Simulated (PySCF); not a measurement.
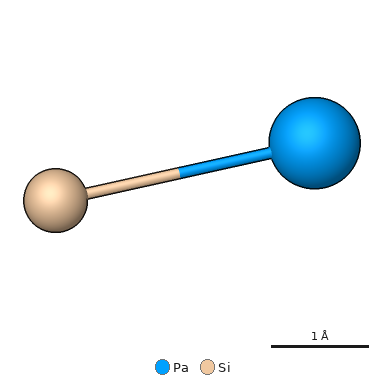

A diatomic species, drawn at its PBE/ANO-RCC-VDZP (UKS) bond length. The species is neutral and a spin sextet. Singly occupied orbitals: π↑↑ φ↑ σ↑↑. Program: PySCF 2.14.0; spin-free X2C-1e, Gaussian nucleus.

Give the equilibrium distance, the harmonic wavenumber and the dissociation energy to ground-configuration atoms with MP2/ANO-RCC-VDZP (ROHF); PBE/ANO-RCC-VDZP (UKS); SCS-MP2/ANO-RCC-VDZP (ROHF).

The species is PaSi.

```csv
level,r_e (Å),ω_e (cm⁻¹),D_e (eV)
MP2/ANO-RCC-VDZP (ROHF),2.782,287,2.69
PBE/ANO-RCC-VDZP (UKS),2.793,288,3.09
SCS-MP2/ANO-RCC-VDZP (ROHF),2.812,279,2.40
```
